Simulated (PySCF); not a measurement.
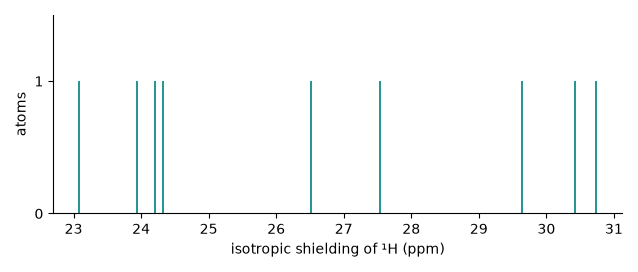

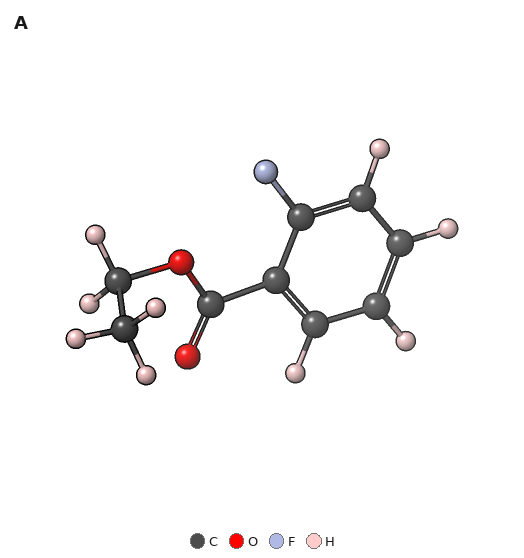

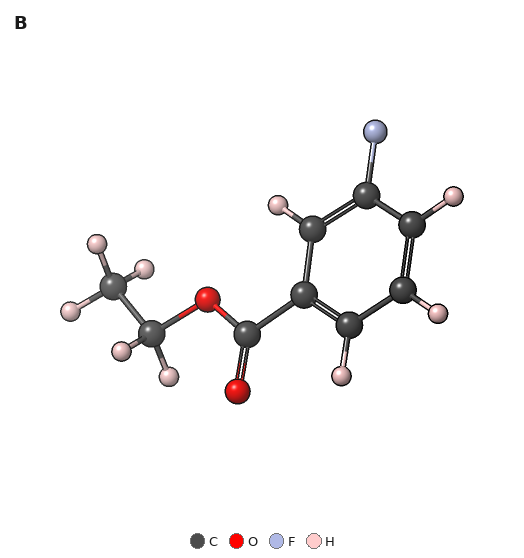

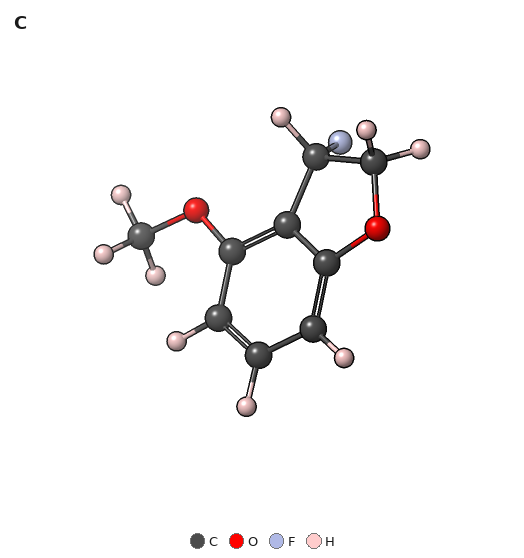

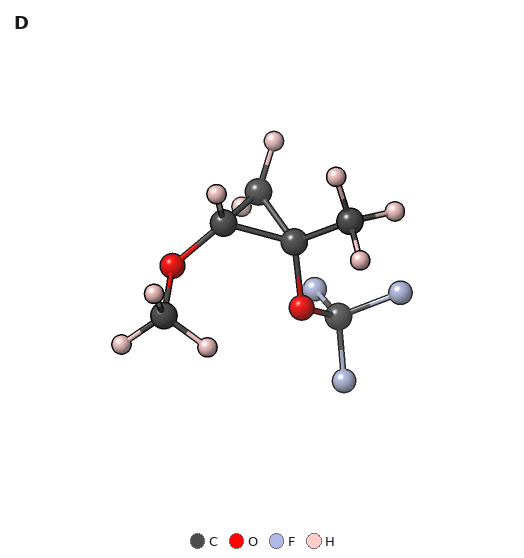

The sticks are computed shieldings of one of the molecules, for one fixed geometry (GFN2-xTB) with near-equal lines merged to their mean. Low shielding means a high chemical shift. Method: GIAO PBE0/pcSseg-1 NMR shielding, non-relativistic, gas phase (PySCF 2.14.0).

> Which molecule gives this pattern?

A, `CCOC(=O)c1ccccc1F`. Its 9 H atoms give lines at 23.08, 23.93, 24.21, 24.32, 26.52, 27.53, 29.65, 30.42, 30.74 ppm.

Run times: 4 timed runs behind this (PBE0/pcSseg-1 NMR shielding; inputs of 20 to 21 atoms) took 63 to 78 s of wall time each, on one thread (processor not recorded).
